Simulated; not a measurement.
**Molecular dynamics, with input and output: WH5ClOF2 (part 1 of 4)**

- system: WH5ClOF2
- method: RKS BLYP/def2-SVP

It belongs to a series of runs on one base structure; here: dynamics from the highest image of the converged band. Figures and captions count atoms from 1; the log counts them from 0 in places.

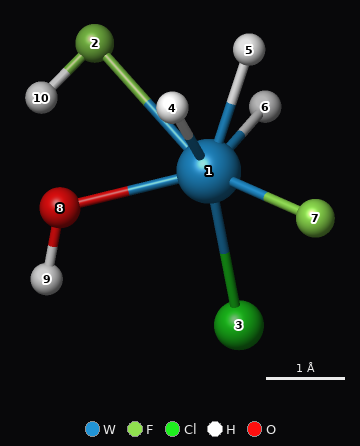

The starting structure (ball-and-stick view, seen at a tilt; atoms are numbered from 1 in the order of the input). Sticks mark near contacts. Bond lengths as drawn: Cl–W 2.42 Å, F–H 0.99 Å, F–W 1.85 to 2.36 Å, H–O 0.98 Å, H–W 1.69 to 1.73 Å and O–W 1.98 Å.

### The input
```yaml
crystal:
  periodic: [false, false, false]
  atoms:
    - { symbol: W, position_ang: [0.430333, 0.212529, -0.115183] }
    - { symbol: F, position_ang: [-0.256184, 0.116083, 2.143862] }
    - { symbol: Cl, position_ang: [2.6089, -0.664248, -0.717359] }
    - { symbol: H, position_ang: [-0.763862, 1.458322, -0.044028] }
    - { symbol: H, position_ang: [-1.240252, -0.094221, 0.029155] }
    - { symbol: H, position_ang: [0.051407, -1.384656, 0.303704] }
    - { symbol: F, position_ang: [0.131507, 0.356765, -1.935333] }
    - { symbol: O, position_ang: [1.408331, 1.348261, 1.184494] }
    - { symbol: H, position_ang: [2.372944, 1.410458, 1.020983] }
    - { symbol: H, position_ang: [0.478774, 0.768404, 2.282403] }
basis:
  gaussian: { orbitals: def2-SVP }
hamiltonian:
  xc: blyp
md:
  timestep: 0.5
  n_steps: 200
  ensemble: nve
  temperature: 100.0
  initial_velocities: maxwell_boltzmann
  seed: 2131
```

Hardware: 2 threads of Intel Xeon (Sapphire Rapids), 32 GiB of memory available, shared host.

Run as:
```bash
dft run input.yaml --threads 2 --pin off --max-ram 3072MiB --backend cpu --events-out ev --progress --plain --runs-dir out
```

### What the program printed
```
Engine: dft, x86_64-unknown-linux-gnu
Functional definition: BLYP
  parameter beta = 0.0042
  parameter a = 0.04918
  parameter b = 0.132
  parameter c = 0.2533
  parameter d = 0.349
  exchange = b88_x(beta = beta)
  correlation = lyp_c(a = a, b = b, c = c, d = d)
1231 factors; their error is unknown
mean field evaluation 1: about -21892.8565 eV, gradient 7.0e1 eV
mean field evaluation 2: about -21755.2812 eV, gradient 2.4e2 eV
mean field evaluation 4: about -21900.6968 eV, gradient 2.4e1 eV
mean field evaluation 8: about -21901.7364 eV, gradient 8.9e-1 eV
mean field evaluation 16: about -21901.6760 eV, gradient 7.2e-3 eV
mean field -21901.67601327 eV, -804.8717479985 hartree, gradient 4.3e-5 eV, S^2 0.000000; 0 other end points of the search recorded, 0 dependent functions left out
the calculation of the forces begins
reference -21901.67643143 eV, -804.8717633657 hartree; 31, 31 occupied and 86, 86 virtual orbitals, 1231 factors
md step     0: t =     0.00 fs  T =   100.0 K  F+E_penalty+E_count = -21901.67601327 eV  E_kin = 0.103408 eV  conserved = -21901.57260527 eV  (34 SCF iters)
these checks for a lower state are left out or cut short: starts, cluster_reference, orbital_swaps, neighbouring_geometries, increment
1231 factors; their error is unknown
mean field -21901.67520016 eV, -804.8717181171 hartree, gradient 2.4e-5 eV, S^2 0.000000; 0 other end points of the search recorded, 0 dependent functions left out
the calculation of the forces begins
reference -21901.67561818 eV, -804.8717334793 hartree; 31, 31 occupied and 86, 86 virtual orbitals, 1231 factors
md step     1: t =     0.50 fs  T =    99.2 K  F+E_penalty+E_count = -21901.67520016 eV  E_kin = 0.102605 eV  conserved = -21901.57259517 eV  (34 SCF iters)
[... from here on the SCF iterations and repeated set-up lines of each step are left out, up to the last step ...]
md step     2: t =     1.00 fs  T =    96.9 K  F+E_penalty+E_count = -21901.67277399 eV  E_kin = 0.100205 eV  conserved = -21901.57256899 eV  (34 SCF iters)
md step     3: t =     1.50 fs  T =    93.4 K  F+E_penalty+E_count = -21901.66913693 eV  E_kin = 0.096603 eV  conserved = -21901.57253369 eV  (35 SCF iters)
md step     4: t =     2.00 fs  T =    89.3 K  F+E_penalty+E_count = -21901.66483453 eV  E_kin = 0.092335 eV  conserved = -21901.57249918 eV  (34 SCF iters)
md step     5: t =     2.50 fs  T =    85.0 K  F+E_penalty+E_count = -21901.66040278 eV  E_kin = 0.087928 eV  conserved = -21901.57247450 eV  (34 SCF iters)
md step     6: t =     3.00 fs  T =    81.0 K  F+E_penalty+E_count = -21901.65622782 eV  E_kin = 0.083763 eV  conserved = -21901.57246472 eV  (34 SCF iters)
md step     7: t =     3.50 fs  T =    77.4 K  F+E_penalty+E_count = -21901.65246888 eV  E_kin = 0.080000 eV  conserved = -21901.57246891 eV  (35 SCF iters)
md step     8: t =     4.00 fs  T =    74.1 K  F+E_penalty+E_count = -21901.64907004 eV  E_kin = 0.076589 eV  conserved = -21901.57248149 eV  (35 SCF iters)
md step     9: t =     4.50 fs  T =    70.9 K  F+E_penalty+E_count = -21901.64584414 eV  E_kin = 0.073349 eV  conserved = -21901.57249509 eV  (35 SCF iters)
md step    10: t =     5.00 fs  T =    67.8 K  F+E_penalty+E_count = -21901.64258511 eV  E_kin = 0.070081 eV  conserved = -21901.57250374 eV  (34 SCF iters)
md step    11: t =     5.50 fs  T =    64.5 K  F+E_penalty+E_count = -21901.63916012 eV  E_kin = 0.066655 eV  conserved = -21901.57250463 eV  (35 SCF iters)
md step    12: t =     6.00 fs  T =    61.0 K  F+E_penalty+E_count = -21901.63555278 eV  E_kin = 0.063054 eV  conserved = -21901.57249878 eV  (35 SCF iters)
md step    13: t =     6.50 fs  T =    57.4 K  F+E_penalty+E_count = -21901.63185227 eV  E_kin = 0.059363 eV  conserved = -21901.57248908 eV  (35 SCF iters)
md step    14: t =     7.00 fs  T =    53.9 K  F+E_penalty+E_count = -21901.62820869 eV  E_kin = 0.055730 eV  conserved = -21901.57247902 eV  (34 SCF iters)
md step    15: t =     7.50 fs  T =    50.6 K  F+E_penalty+E_count = -21901.62477786 eV  E_kin = 0.052306 eV  conserved = -21901.57247144 eV  (34 SCF iters)
md step    16: t =     8.00 fs  T =    47.6 K  F+E_penalty+E_count = -21901.62167701 eV  E_kin = 0.049209 eV  conserved = -21901.57246771 eV  (34 SCF iters)
md step    17: t =     8.50 fs  T =    45.0 K  F+E_penalty+E_count = -21901.61896275 eV  E_kin = 0.046495 eV  conserved = -21901.57246774 eV  (35 SCF iters)
md step    18: t =     9.00 fs  T =    42.7 K  F+E_penalty+E_count = -21901.61663221 eV  E_kin = 0.044162 eV  conserved = -21901.57247037 eV  (35 SCF iters)
md step    19: t =     9.50 fs  T =    40.8 K  F+E_penalty+E_count = -21901.61464139 eV  E_kin = 0.042167 eV  conserved = -21901.57247415 eV  (36 SCF iters)
md step    20: t =    10.00 fs  T =    39.1 K  F+E_penalty+E_count = -21901.61293097 eV  E_kin = 0.040454 eV  conserved = -21901.57247708 eV  (35 SCF iters)
md step    21: t =    10.50 fs  T =    37.7 K  F+E_penalty+E_count = -21901.61145451 eV  E_kin = 0.038977 eV  conserved = -21901.57247782 eV  (35 SCF iters)
md step    22: t =    11.00 fs  T =    36.5 K  F+E_penalty+E_count = -21901.61020215 eV  E_kin = 0.037727 eV  conserved = -21901.57247513 eV  (35 SCF iters)
md step    23: t =    11.50 fs  T =    35.5 K  F+E_penalty+E_count = -21901.60922002 eV  E_kin = 0.036752 eV  conserved = -21901.57246822 eV  (35 SCF iters)
md step    24: t =    12.00 fs  T =    35.0 K  F+E_penalty+E_count = -21901.60862123 eV  E_kin = 0.036164 eV  conserved = -21901.57245720 eV  (35 SCF iters)
md step    25: t =    12.50 fs  T =    34.9 K  F+E_penalty+E_count = -21901.60858149 eV  E_kin = 0.036138 eV  conserved = -21901.57244394 eV  (36 SCF iters)
md step    26: t =    13.00 fs  T =    35.7 K  F+E_penalty+E_count = -21901.60930969 eV  E_kin = 0.036878 eV  conserved = -21901.57243196 eV  (35 SCF iters)
md step    27: t =    13.50 fs  T =    37.3 K  F+E_penalty+E_count = -21901.61099163 eV  E_kin = 0.038566 eV  conserved = -21901.57242602 eV  (36 SCF iters)
md step    28: t =    14.00 fs  T =    39.9 K  F+E_penalty+E_count = -21901.61371719 eV  E_kin = 0.041287 eV  conserved = -21901.57243031 eV  (35 SCF iters)
md step    29: t =    14.50 fs  T =    43.5 K  F+E_penalty+E_count = -21901.61741664 eV  E_kin = 0.044970 eV  conserved = -21901.57244661 eV  (34 SCF iters)
md step    30: t =    15.00 fs  T =    47.7 K  F+E_penalty+E_count = -21901.62183415 eV  E_kin = 0.049361 eV  conserved = -21901.57247320 eV  (34 SCF iters)
md step    31: t =    15.50 fs  T =    52.3 K  F+E_penalty+E_count = -21901.62655473 eV  E_kin = 0.054049 eV  conserved = -21901.57250526 eV  (35 SCF iters)
md step    32: t =    16.00 fs  T =    56.6 K  F+E_penalty+E_count = -21901.63107840 eV  E_kin = 0.058542 eV  conserved = -21901.57253646 eV  (34 SCF iters)
md step    33: t =    16.50 fs  T =    60.3 K  F+E_penalty+E_count = -21901.63491817 eV  E_kin = 0.062357 eV  conserved = -21901.57256090 eV  (34 SCF iters)
md step    34: t =    17.00 fs  T =    63.0 K  F+E_penalty+E_count = -21901.63769292 eV  E_kin = 0.065118 eV  conserved = -21901.57257444 eV  (34 SCF iters)
md step    35: t =    17.50 fs  T =    64.4 K  F+E_penalty+E_count = -21901.63919315 eV  E_kin = 0.066618 eV  conserved = -21901.57257525 eV  (34 SCF iters)
md step    36: t =    18.00 fs  T =    64.6 K  F+E_penalty+E_count = -21901.63940999 eV  E_kin = 0.066846 eV  conserved = -21901.57256422 eV  (34 SCF iters)
md step    37: t =    18.50 fs  T =    63.8 K  F+E_penalty+E_count = -21901.63852461 eV  E_kin = 0.065981 eV  conserved = -21901.57254401 eV  (34 SCF iters)
md step    38: t =    19.00 fs  T =    62.2 K  F+E_penalty+E_count = -21901.63686479 eV  E_kin = 0.064346 eV  conserved = -21901.57251898 eV  (34 SCF iters)
md step    39: t =    19.50 fs  T =    60.3 K  F+E_penalty+E_count = -21901.63483494 eV  E_kin = 0.062341 eV  conserved = -21901.57249434 eV  (34 SCF iters)
md step    40: t =    20.00 fs  T =    58.4 K  F+E_penalty+E_count = -21901.63283284 eV  E_kin = 0.060358 eV  conserved = -21901.57247506 eV  (36 SCF iters)
md step    41: t =    20.50 fs  T =    56.8 K  F+E_penalty+E_count = -21901.63116990 eV  E_kin = 0.058705 eV  conserved = -21901.57246489 eV  (34 SCF iters)
md step    42: t =    21.00 fs  T =    55.7 K  F+E_penalty+E_count = -21901.63001230 eV  E_kin = 0.057547 eV  conserved = -21901.57246516 eV  (35 SCF iters)
md step    43: t =    21.50 fs  T =    55.0 K  F+E_penalty+E_count = -21901.62935798 eV  E_kin = 0.056883 eV  conserved = -21901.57247502 eV  (35 SCF iters)
md step    44: t =    22.00 fs  T =    54.7 K  F+E_penalty+E_count = -21901.62905154 eV  E_kin = 0.056560 eV  conserved = -21901.57249129 eV  (35 SCF iters)
md step    45: t =    22.50 fs  T =    54.5 K  F+E_penalty+E_count = -21901.62883238 eV  E_kin = 0.056322 eV  conserved = -21901.57251000 eV  (34 SCF iters)
md step    46: t =    23.00 fs  T =    54.0 K  F+E_penalty+E_count = -21901.62839872 eV  E_kin = 0.055872 eV  conserved = -21901.57252710 eV  (35 SCF iters)
md step    47: t =    23.50 fs  T =    53.1 K  F+E_penalty+E_count = -21901.62747278 eV  E_kin = 0.054933 eV  conserved = -21901.57253931 eV  (35 SCF iters)
md step    48: t =    24.00 fs  T =    51.6 K  F+E_penalty+E_count = -21901.62585349 eV  E_kin = 0.053309 eV  conserved = -21901.57254454 eV  (35 SCF iters)
md step    49: t =    24.50 fs  T =    49.2 K  F+E_penalty+E_count = -21901.62345050 eV  E_kin = 0.050909 eV  conserved = -21901.57254193 eV  (35 SCF iters)
md step    50: t =    25.00 fs  T =    46.2 K  F+E_penalty+E_count = -21901.62029795 eV  E_kin = 0.047766 eV  conserved = -21901.57253198 eV  (35 SCF iters)
md step    51: t =    25.50 fs  T =    42.6 K  F+E_penalty+E_count = -21901.61654868 eV  E_kin = 0.044033 eV  conserved = -21901.57251579 eV  (35 SCF iters)
md step    52: t =    26.00 fs  T =    38.6 K  F+E_penalty+E_count = -21901.61245371 eV  E_kin = 0.039958 eV  conserved = -21901.57249561 eV  (35 SCF iters)
md step    53: t =    26.50 fs  T =    34.7 K  F+E_penalty+E_count = -21901.60832808 eV  E_kin = 0.035854 eV  conserved = -21901.57247406 eV  (34 SCF iters)
md step    54: t =    27.00 fs  T =    31.0 K  F+E_penalty+E_count = -21901.60450991 eV  E_kin = 0.032056 eV  conserved = -21901.57245383 eV  (34 SCF iters)
md step    55: t =    27.50 fs  T =    27.9 K  F+E_penalty+E_count = -21901.60131769 eV  E_kin = 0.028880 eV  conserved = -21901.57243733 eV  (34 SCF iters)
md step    56: t =    28.00 fs  T =    25.7 K  F+E_penalty+E_count = -21901.59901217 eV  E_kin = 0.026586 eV  conserved = -21901.57242634 eV  (34 SCF iters)
md step    57: t =    28.50 fs  T =    24.5 K  F+E_penalty+E_count = -21901.59776746 eV  E_kin = 0.025346 eV  conserved = -21901.57242183 eV  (36 SCF iters)
md step    58: t =    29.00 fs  T =    24.4 K  F+E_penalty+E_count = -21901.59765490 eV  E_kin = 0.025231 eV  conserved = -21901.57242389 eV  (36 SCF iters)
md step    59: t =    29.50 fs  T =    25.3 K  F+E_penalty+E_count = -21901.59864124 eV  E_kin = 0.026210 eV  conserved = -21901.57243167 eV  (36 SCF iters)
md step    60: t =    30.00 fs  T =    27.2 K  F+E_penalty+E_count = -21901.60060193 eV  E_kin = 0.028158 eV  conserved = -21901.57244348 eV  (35 SCF iters)
md step    61: t =    30.50 fs  T =    29.9 K  F+E_penalty+E_count = -21901.60334816 eV  E_kin = 0.030891 eV  conserved = -21901.57245707 eV  (35 SCF iters)
md step    62: t =    31.00 fs  T =    33.1 K  F+E_penalty+E_count = -21901.60666297 eV  E_kin = 0.034193 eV  conserved = -21901.57247014 eV  (34 SCF iters)
md step    63: t =    31.50 fs  T =    36.6 K  F+E_penalty+E_count = -21901.61033830 eV  E_kin = 0.037857 eV  conserved = -21901.57248093 eV  (34 SCF iters)
md step    64: t =    32.00 fs  T =    40.3 K  F+E_penalty+E_count = -21901.61420343 eV  E_kin = 0.041715 eV  conserved = -21901.57248863 eV  (35 SCF iters)
md step    65: t =    32.50 fs  T =    44.1 K  F+E_penalty+E_count = -21901.61813778 eV  E_kin = 0.045644 eV  conserved = -21901.57249354 eV  (35 SCF iters)
md step    66: t =    33.00 fs  T =    47.9 K  F+E_penalty+E_count = -21901.62206633 eV  E_kin = 0.049570 eV  conserved = -21901.57249675 eV  (34 SCF iters)
md step    67: t =    33.50 fs  T =    51.7 K  F+E_penalty+E_count = -21901.62594217 eV  E_kin = 0.053443 eV  conserved = -21901.57249958 eV  (35 SCF iters)
md step    68: t =    34.00 fs  T =    55.3 K  F+E_penalty+E_count = -21901.62972456 eV  E_kin = 0.057221 eV  conserved = -21901.57250311 eV  (34 SCF iters)
md step    69: t =    34.50 fs  T =    58.8 K  F+E_penalty+E_count = -21901.63336121 eV  E_kin = 0.060854 eV  conserved = -21901.57250754 eV  (34 SCF iters)
md step    70: t =    35.00 fs  T =    62.2 K  F+E_penalty+E_count = -21901.63678233 eV  E_kin = 0.064269 eV  conserved = -21901.57251284 eV  (34 SCF iters)
md step    71: t =    35.50 fs  T =    65.2 K  F+E_penalty+E_count = -21901.63990523 eV  E_kin = 0.067388 eV  conserved = -21901.57251756 eV  (35 SCF iters)
md step    72: t =    36.00 fs  T =    67.8 K  F+E_penalty+E_count = -21901.64265152 eV  E_kin = 0.070131 eV  conserved = -21901.57252080 eV  (34 SCF iters)
md step    73: t =    36.50 fs  T =    70.1 K  F+E_penalty+E_count = -21901.64496512 eV  E_kin = 0.072444 eV  conserved = -21901.57252155 eV  (34 SCF iters)
md step    74: t =    37.00 fs  T =    71.9 K  F+E_penalty+E_count = -21901.64682768 eV  E_kin = 0.074308 eV  conserved = -21901.57251952 eV  (34 SCF iters)
md step    75: t =    37.50 fs  T =    73.3 K  F+E_penalty+E_count = -21901.64826327 eV  E_kin = 0.075748 eV  conserved = -21901.57251522 eV  (34 SCF iters)
md step    76: t =    38.00 fs  T =    74.3 K  F+E_penalty+E_count = -21901.64933065 eV  E_kin = 0.076821 eV  conserved = -21901.57250965 eV  (35 SCF iters)
md step    77: t =    38.50 fs  T =    75.0 K  F+E_penalty+E_count = -21901.65010628 eV  E_kin = 0.077602 eV  conserved = -21901.57250460 eV  (35 SCF iters)
md step    78: t =    39.00 fs  T =    75.6 K  F+E_penalty+E_count = -21901.65066078 eV  E_kin = 0.078160 eV  conserved = -21901.57250101 eV  (34 SCF iters)
md step    79: t =    39.50 fs  T =    76.0 K  F+E_penalty+E_count = -21901.65103914 eV  E_kin = 0.078539 eV  conserved = -21901.57250004 eV  (34 SCF iters)
md step    80: t =    40.00 fs  T =    76.1 K  F+E_penalty+E_count = -21901.65124446 eV  E_kin = 0.078742 eV  conserved = -21901.57250221 eV  (34 SCF iters)
md step    81: t =    40.50 fs  T =    76.1 K  F+E_penalty+E_count = -21901.65123046 eV  E_kin = 0.078723 eV  conserved = -21901.57250751 eV  (34 SCF iters)
md step    82: t =    41.00 fs  T =    75.8 K  F+E_penalty+E_count = -21901.65090383 eV  E_kin = 0.078389 eV  conserved = -21901.57251509 eV  (36 SCF iters)
md step    83: t =    41.50 fs  T =    75.1 K  F+E_penalty+E_count = -21901.65013918 eV  E_kin = 0.077616 eV  conserved = -21901.57252331 eV  (35 SCF iters)
md step    84: t =    42.00 fs  T =    73.8 K  F+E_penalty+E_count = -21901.64880635 eV  E_kin = 0.076277 eV  conserved = -21901.57252960 eV  (35 SCF iters)
md step    85: t =    42.50 fs  T =    71.8 K  F+E_penalty+E_count = -21901.64680782 eV  E_kin = 0.074276 eV  conserved = -21901.57253165 eV  (35 SCF iters)
md step    86: t =    43.00 fs  T =    69.2 K  F+E_penalty+E_count = -21901.64411517 eV  E_kin = 0.071588 eV  conserved = -21901.57252764 eV  (34 SCF iters)
md step    87: t =    43.50 fs  T =    66.0 K  F+E_penalty+E_count = -21901.64079557 eV  E_kin = 0.068278 eV  conserved = -21901.57251718 eV  (34 SCF iters)
md step    88: t =    44.00 fs  T =    62.4 K  F+E_penalty+E_count = -21901.63701837 eV  E_kin = 0.064517 eV  conserved = -21901.57250119 eV  (35 SCF iters)
md step    89: t =    44.50 fs  T =    58.6 K  F+E_penalty+E_count = -21901.63304024 eV  E_kin = 0.060558 eV  conserved = -21901.57248174 eV  (34 SCF iters)
md step    90: t =    45.00 fs  T =    54.8 K  F+E_penalty+E_count = -21901.62917195 eV  E_kin = 0.056710 eV  conserved = -21901.57246173 eV  (34 SCF iters)
md step    91: t =    45.50 fs  T =    51.5 K  F+E_penalty+E_count = -21901.62573291 eV  E_kin = 0.053289 eV  conserved = -21901.57244417 eV  (34 SCF iters)
md step    92: t =    46.00 fs  T =    48.9 K  F+E_penalty+E_count = -21901.62300165 eV  E_kin = 0.050570 eV  conserved = -21901.57243215 eV  (34 SCF iters)
md step    93: t =    46.50 fs  T =    47.1 K  F+E_penalty+E_count = -21901.62116768 eV  E_kin = 0.048740 eV  conserved = -21901.57242811 eV  (35 SCF iters)
md step    94: t =    47.00 fs  T =    46.3 K  F+E_penalty+E_count = -21901.62029317 eV  E_kin = 0.047860 eV  conserved = -21901.57243335 eV  (36 SCF iters)
md step    95: t =    47.50 fs  T =    46.3 K  F+E_penalty+E_count = -21901.62029349 eV  E_kin = 0.047846 eV  conserved = -21901.57244742 eV  (35 SCF iters)
md step    96: t =    48.00 fs  T =    46.9 K  F+E_penalty+E_count = -21901.62094688 eV  E_kin = 0.048479 eV  conserved = -21901.57246766 eV  (35 SCF iters)
md step    97: t =    48.50 fs  T =    47.8 K  F+E_penalty+E_count = -21901.62193895 eV  E_kin = 0.049450 eV  conserved = -21901.57248894 eV  (35 SCF iters)
md step    98: t =    49.00 fs  T =    48.8 K  F+E_penalty+E_count = -21901.62294009 eV  E_kin = 0.050435 eV  conserved = -21901.57250549 eV  (35 SCF iters)
md step    99: t =    49.50 fs  T =    49.5 K  F+E_penalty+E_count = -21901.62369502 eV  E_kin = 0.051182 eV  conserved = -21901.57251289 eV  (34 SCF iters)
md step   100: t =    50.00 fs  T =    49.9 K  F+E_penalty+E_count = -21901.62409367 eV  E_kin = 0.051584 eV  conserved = -21901.57250927 eV  (34 SCF iters)
md step   101: t =    50.50 fs  T =    50.0 K  F+E_penalty+E_count = -21901.62419536 eV  E_kin = 0.051698 eV  conserved = -21901.57249747 eV  (35 SCF iters)
md step   102: t =    51.00 fs  T =    50.0 K  F+E_penalty+E_count = -21901.62418711 eV  E_kin = 0.051704 eV  conserved = -21901.57248322 eV  (35 SCF iters)
md step   103: t =    51.50 fs  T =    50.1 K  F+E_penalty+E_count = -21901.62429309 eV  E_kin = 0.051820 eV  conserved = -21901.57247319 eV  (33 SCF iters)
md step   104: t =    52.00 fs  T =    50.5 K  F+E_penalty+E_count = -21901.62467214 eV  E_kin = 0.052201 eV  conserved = -21901.57247153 eV  (34 SCF iters)
md step   105: t =    52.50 fs  T =    51.1 K  F+E_penalty+E_count = -21901.62535183 eV  E_kin = 0.052873 eV  conserved = -21901.57247855 eV  (34 SCF iters)
md step   106: t =    53.00 fs  T =    52.0 K  F+E_penalty+E_count = -21901.62622616 eV  E_kin = 0.053736 eV  conserved = -21901.57249024 eV  (35 SCF iters)
```

Cost: the BLYP/def2-SVP dynamics run behind this (10 atoms in its input) took 6.4 min on 2 threads of Intel Xeon Platinum 8488C (Sapphire Rapids). The machine was shared with other jobs. The program was a development build.
